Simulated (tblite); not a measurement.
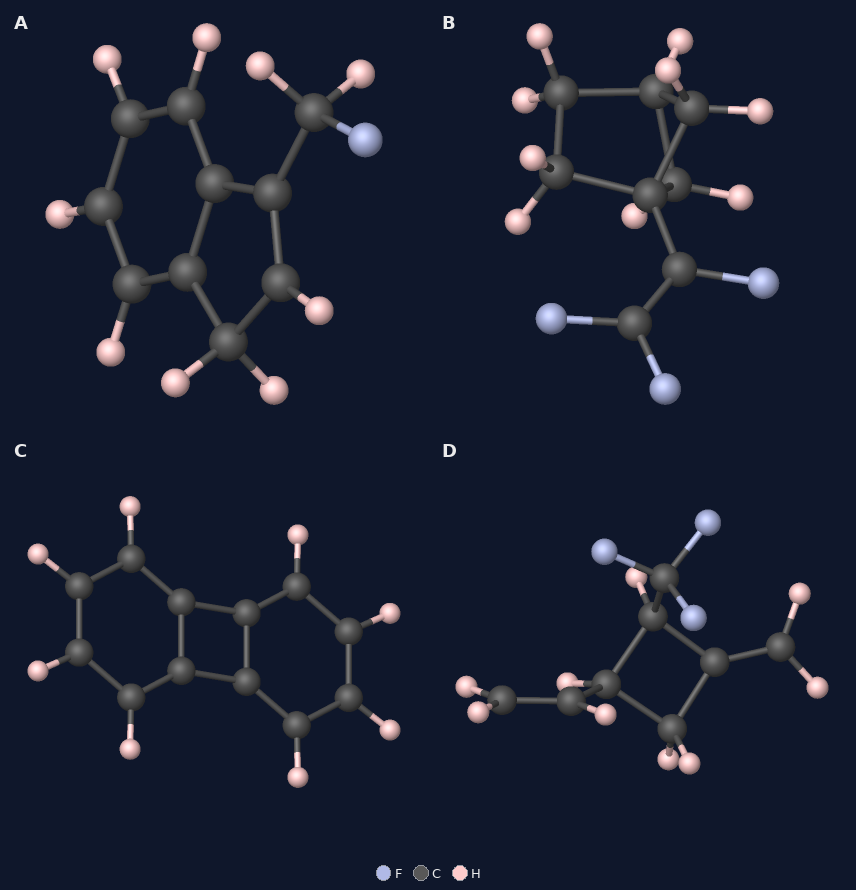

Simulated data, not a measurement (program: tblite).

```xyz
20
charge 0, multiplicity 1
F     4.0301    0.4563   -0.3345
C     2.7582    0.5156    0.0422
F     2.6312    1.2924    1.1127
C     1.7512   -0.1082   -0.5584
F     2.0521   -0.8624   -1.6403
C     0.3159   -0.0948   -0.2028
C    -0.1707    0.7172    1.0014
C    -1.6795    0.3884    0.9167
C    -1.6656   -0.5231   -0.3114
C    -0.4556   -1.4223   -0.0195
C    -0.7494    0.2545   -1.2677
H     0.2778    0.3781    1.9333
H     0.0323    1.7805    0.8883
H    -2.2907    1.2759    0.7595
H    -2.0415   -0.1277    1.8048
H    -2.6150   -0.9340   -0.6398
H    -0.2491   -2.1444   -0.8042
H    -0.3969   -1.8942    0.9588
H    -0.9578    1.3102   -1.4257
H    -0.5822   -0.2474   -2.2164
```

**Which panel shows the molecule in this file?**

B. The file holds C8H9F3, `FC(F)=C(F)[C@]12CC[C@H](C1)C2`.

Cost: 4 timed runs behind this (inputs of 20 atoms) took 0.51 to 2.3 s of wall time each, on 1 to 2 threads of various AMD EPYC, Arm Neoverse and Intel Xeon processors. The hosts were shared, so the times are rough.
